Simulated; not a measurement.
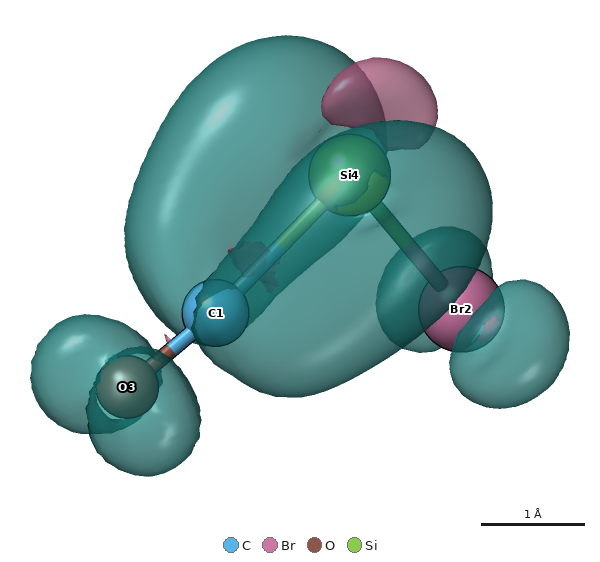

The picture shows: CBrOSi (doublet). Isosurfaces of the spin density at +0.015 (teal) and −0.015 e/Å³ (pink), seen at a tilt.

Geometry: B3LYP/6-31G*.

These are results of an electronic-structure code, isolated molecule in a Gaussian basis; Kohn-Sham density functional theory, functional PBE0, not measurements.

> Describe the spin distribution.

The unpaired spin (1 electron) lies mostly on Si4 (about 0.5), C1 (about 0.3), O3 (about 0.2) and Br2 (about 0.1), in electrons by Hirshfeld's partition.

Time and hardware: the run behind this (4 atoms in its input) took 9 s (wall time) on one thread of Intel Xeon 6975P-C (Granite Rapids). The host was shared, and the program was a development build.
